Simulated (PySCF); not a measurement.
# C₅H₆F₃O₂−: runs on many settings, part 2 of 2

PySCF 2.14.0. Atoms count from 0. Earlier steps stand in the parts before.

### Step 6. Indirect couplings: PBE0/cc-pVDZ

The job: settings as JSON, then the geometry in Å.

```
{"job": {"kind": "j", "xc": "PBE0", "basis": "cc-pVDZ", "scf": {"aux": "def2-universal-jfit", "max_cycle": 96}}, "charge": -1, "multiplicity": 1}
O      3.450910     0.356277    -0.334103
C      2.241707     0.428881    -0.564979
O      1.600274     1.368823    -1.063772
C      1.410574    -0.883207    -0.194557
C      0.090882    -0.599313     0.515518
C     -0.850257     0.156305    -0.424041
C     -2.081761     0.652169     0.269759
F     -2.926112     1.311500    -0.558705
F     -2.838855    -0.347860     0.797131
F     -1.851645     1.490179     1.292554
H      2.050822    -1.502050     0.437045
H      1.220368    -1.425782    -1.125965
H     -0.379500    -1.532175     0.854694
H      0.285760     0.019836     1.395175
H     -1.170820    -0.482382    -1.249970
H     -0.259947     0.997741    -0.825764
```

With the program's defaults for keys left out, this is: PBE0/cc-pVDZ indirect spin-spin coupling, non-relativistic, gas phase.

The program printed:

```text
final grid: 145504 points
cycle   1  E = -643.2137731891  dE =  1.607e+00  |g| = 1.371e+00  |ddm| = 7.231e+00
cycle   2  E = -642.7185174070  dE =  4.953e-01  |g| = 2.140e+00  |ddm| = 5.046e+00
cycle   3  E = -643.5590684549  dE = -8.406e-01  |g| = 1.745e-01  |ddm| = 3.301e+00
cycle   4  E = -643.5646205986  dE = -5.552e-03  |g| = 8.960e-02  |ddm| = 3.963e-01
cycle   5  E = -643.5662947045  dE = -1.674e-03  |g| = 1.972e-02  |ddm| = 1.409e-01
cycle   6  E = -643.5663686824  dE = -7.398e-05  |g| = 7.193e-03  |ddm| = 3.535e-02
cycle   7  E = -643.5663770150  dE = -8.333e-06  |g| = 3.041e-03  |ddm| = 1.108e-02
cycle   8  E = -643.5663786877  dE = -1.673e-06  |g| = 8.709e-04  |ddm| = 4.426e-03
cycle   9  E = -643.5663788354  dE = -1.478e-07  |g| = 2.179e-04  |ddm| = 1.329e-03
cycle  10  E = -643.5663788446  dE = -9.157e-09  |g| = 3.841e-05  |ddm| = 3.564e-04
cycle  11  E = -643.5663788449  dE = -2.970e-10  |g| = 1.586e-05  |ddm| = 8.384e-05
converged SCF energy = -643.5663788449

Indirect spin-spin couplings (Hz)
  i      j    bonds     total        FC       PSO       DSO        SD
  0 O    8 F    6     -0.211    -0.245    -0.114     0.098     0.050
  0 O   10 H    3      0.120    -0.046     0.233    -0.067         -
  0 O   11 H    3     -0.283    -0.497     0.064     0.150         -
  0 O   12 H    4     -0.350    -0.358    -0.155     0.163         -
  0 O   15 H    5      0.390     0.139     0.111     0.141         -
  1 C    8 F    5     -0.346    -0.316     0.111    -0.121    -0.020
  1 C   10 H    2     -3.651    -3.561    -0.312     0.222         -
  1 C   11 H    2     -3.297    -3.442    -0.139     0.285         -
  1 C   12 H    3      6.535     6.610     0.145    -0.220         -
  1 C   13 H    3      1.963     1.812    -0.193     0.345         -
  1 C   15 H    4     -0.185    -0.002    -0.526     0.343         -
  2 O    8 F    6     -3.807    -3.307    -0.259     0.085    -0.326
  2 O   10 H    3     -0.134    -0.440     0.024     0.281         -
  2 O   11 H    3      0.130     0.089    -0.023     0.063         -
  2 O   12 H    4     -0.538    -0.613    -0.108     0.182         -
  2 O   14 H    5      0.527     0.506     0.037    -0.015         -
  2 O   15 H    5      4.911     4.445     0.994    -0.528         -
  3 C    7 F    4      0.570     0.349     0.211    -0.180     0.191
  3 C    8 F    4     -0.685    -0.558     0.042    -0.120    -0.048
  3 C    9 F    4     -0.195    -0.128     0.067    -0.102    -0.031
  3 C   10 H    1    135.902   134.291     0.601     1.009         -
  3 C   11 H    1    133.033   131.137     0.852     1.044         -
  3 C   12 H    2     -2.621    -2.654     0.064    -0.031         -
  3 C   13 H    2     -2.004    -2.084     0.031     0.048         -
  3 C   14 H    3      1.598     1.476    -0.014     0.135         -
  3 C   15 H    3      2.315     2.164    -0.152     0.302         -
  4 C    7 F    3      8.845     8.145     0.313    -0.265     0.652
  4 C    8 F    3     -0.648    -0.060    -0.704     0.141    -0.026
  4 C    9 F    3      0.563     1.073    -0.612     0.140    -0.038
  4 C   10 H    2      0.043     0.005     0.056    -0.018         -
  4 C   11 H    2     -2.640    -2.705     0.060     0.005         -
  4 C   12 H    1    132.751   130.995     0.680     1.076         -
  4 C   13 H    1    134.939   133.338     0.468     1.133         -
  4 C   14 H    2     -2.421    -2.520     0.051     0.048         -
  4 C   15 H    2     -4.179    -4.337    -0.056     0.214         -
  5 C    7 F    2     29.494    32.952    -4.132     0.098     0.575
  5 C    8 F    2     20.574    22.645    -3.270     0.100     1.098
  5 C    9 F    2     28.465    30.818    -3.189     0.094     0.743
  5 C   10 H    3      7.565     7.654     0.212    -0.301         -
  5 C   11 H    3      3.124     2.907    -0.039     0.255         -
  5 C   12 H    2     -2.956    -3.000    -0.033     0.078         -
  5 C   13 H    2     -1.773    -1.938     0.028     0.137         -
  5 C   14 H    1    135.783   133.868     0.647     1.268         -
  5 C   15 H    1    146.152   144.876    -0.045     1.320         -
  6 C    7 F    1   -249.078  -234.314   -24.570     1.500     8.305
  6 C    8 F    1   -259.368  -245.592   -23.877     1.516     8.585
  6 C    9 F    1   -254.352  -234.827   -28.140     1.528     7.087
  6 C   10 H    4      1.478     1.475     0.158    -0.155         -
  6 C   11 H    4     -0.359    -0.420     0.105    -0.044         -
  6 C   12 H    3      1.049     0.940    -0.153     0.261         -
  6 C   13 H    3      2.059     1.912    -0.243     0.390         -
  6 C   14 H    2     -1.723    -1.820    -0.316     0.413         -
  6 C   15 H    2     -1.556    -1.785    -0.197     0.426         -
  7 F    8 F    2    137.706   110.528   -19.465    -0.024    46.667
  7 F    9 F    2    129.137   104.151   -19.316    -0.072    44.374
  7 F   10 H    5      2.901     3.056     0.776    -0.993     0.063
  7 F   11 H    5      0.162     0.195     0.489    -0.519    -0.002
  7 F   12 H    4     -1.213    -0.589     0.599    -1.162    -0.061
  7 F   13 H    4     -1.706    -0.918     0.422    -1.152    -0.058
  7 F   14 H    3      0.463     0.711    -0.134     0.359    -0.474
  7 F   15 H    3      1.100     1.066    -0.042     0.363    -0.286
  8 F    9 F    2    127.365   110.353   -27.534    -0.002    44.548
  8 F   10 H    5     -0.349    -0.193     0.428    -0.566    -0.019
  8 F   11 H    5     -0.283    -0.074     0.215    -0.373    -0.050
  8 F   12 H    4      0.471     0.477    -1.126     1.278    -0.159
  8 F   13 H    4      0.196    -0.122     0.487     0.036    -0.206
  8 F   14 H    3      0.931     0.615     0.414     0.258    -0.356
  8 F   15 H    3     28.967    30.197     0.705    -1.727    -0.209
  9 F   10 H    5     -0.238    -0.024     0.410    -0.608    -0.017
  9 F   11 H    5      0.968     1.254     0.587    -0.840    -0.033
  9 F   13 H    4      0.725     0.631    -1.350     1.672    -0.227
  9 F   14 H    3     20.154    21.746     0.362    -1.921    -0.032
  9 F   15 H    3      0.405     0.137     0.134     0.437    -0.303
 10 H   11 H    2    -11.158   -10.997     1.608    -1.768         -
 10 H   12 H    3      2.953     2.821     0.012     0.119         -
 10 H   13 H    3      1.612     1.515     0.149    -0.053         -
 10 H   14 H    4     -0.548    -0.245     0.838    -1.141         -
 10 H   15 H    4     -0.392     0.025     0.941    -1.358         -
 11 H   12 H    3      1.856     1.827     0.231    -0.202         -
 11 H   13 H    3      9.656    10.430     1.628    -2.402         -
 11 H   14 H    4      0.445    -0.203    -1.158     1.806         -
 12 H   13 H    2     -9.907    -9.795     1.319    -1.431         -
 12 H   14 H    3      2.979     2.744    -0.055     0.291         -
 12 H   15 H    3      7.618     8.277     1.513    -2.172         -
 13 H   14 H    3      8.399     9.109     1.605    -2.315         -
 13 H   15 H    3      1.693     1.423    -0.177     0.448         -
 14 H   15 H    2    -12.595   -12.649     1.020    -0.966         -
```

Run time: 22 s. Hardware: 1 thread of AMD EPYC 9R14, shared host; peak memory 0.88 GiB.

The run ended normally, but its values are not to be used for the molecule: the fitting basis def2-universal-jfit is not made for Coulomb and exchange fitting here. Its HOMO lies at -1.04 eV, against 0.54 eV in step 2 (OPBE/6-31G), a different level, so the two don't compare directly.

### Step 7. Comparing the runs: NMR shifts

Isotropic shieldings (ppm) of some atoms, chosen among heavy atoms and hydrogens apart, means over like atoms, with basis size and wall time:

```csv
run,C1,C3,C5,H14,H10,O0,F7,functions,time
OPBE/6-31G,49.2,164.2,168.5,28.63,31.49,3.3,258.8,102,20 s
PBE0/def2-SVP in cyclohexane,32.3,158.5,164.3,27.40,30.40,27.2,279.7,170,17 s
PBE0/pcSseg-1 in chloroform,10.3,146.5,152.4,27.22,29.96,-2.4,255.7,200,25 s
```

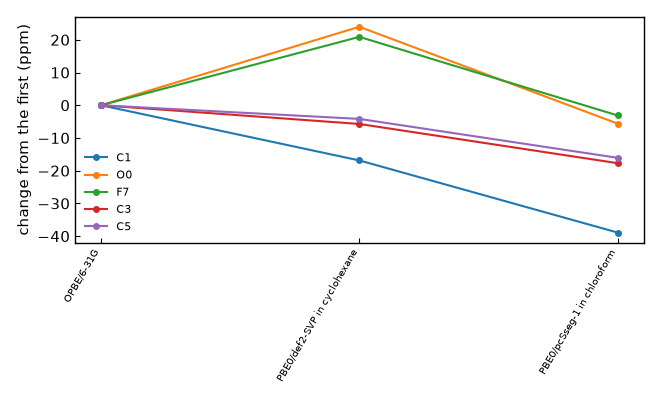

How five of the tabulated atoms move from run to run.

### Step 8. Summary of results

This closing draws on all 2 parts.

```
                                                              quantity                                            value
                                   ¹³C shifts against TMS (OPBE/6-31G)               152.3, 140.3, 37.3, 33.0, 26.8 ppm
   ¹H shifts against TMS (OPBE/6-31G, means over atoms taken as alike)                             4.40, 1.75, 1.53 ppm
  ¹⁷O shifts against H2O (OPBE/6-31G, means over atoms taken as alike)                                        312.0 ppm
¹⁹F shifts against CFCl3 (OPBE/6-31G, means over atoms taken as alike)                                       -115.1 ppm
                                    lowest singlet (PBE0/ANO-RCC-VDZP)                      4.54 eV (273 nm), f = 0.008
                              brightest single state of those computed                      state 6, 5.99 eV, f = 0.012
                                                        lowest triplet                                          4.44 eV
                                          range of the shielding of C1                                 10.3 to 49.2 ppm
                                         property runs in this session  5, of which 0 failed and 1 gave unsound results
```

**Reading.** Single values in the summary come from the first sound run of each kind (OPBE/6-31G; PBE0/ANO-RCC-VDZP), which need not be the best level. At OPBE/6-31G: The largest span, 411 ppm, is at O0, O2, where the paramagnetic term is -395 ppm. The first singlet state (HOMO→LUMO 0.90, HOMO−1→LUMO 0.08) lies at 4.54 eV and is weak; of the 6 states computed, the strongest absorption comes from state 6 at 5.99 eV (the last computed, so partners may be missing). The lowest triplet lies 0.09 eV below the lowest singlet. The lowest singlet lies above −ε(HOMO); no detachment energy was computed, so the anion's states may not be bound. In ppm, C1 moves most: its shielding spreads over 38.9 ppm, from 10.3 (PBE0/pcSseg-1 in chloroform) to 49.2 (OPBE/6-31G). At OPBE/6-31G the HOMO lies above zero (+0.54 eV), as often for anions in the gas phase: self-interaction error lifts it, or the electron is held by the finite basis alone; counter-ions and solvent are missing.
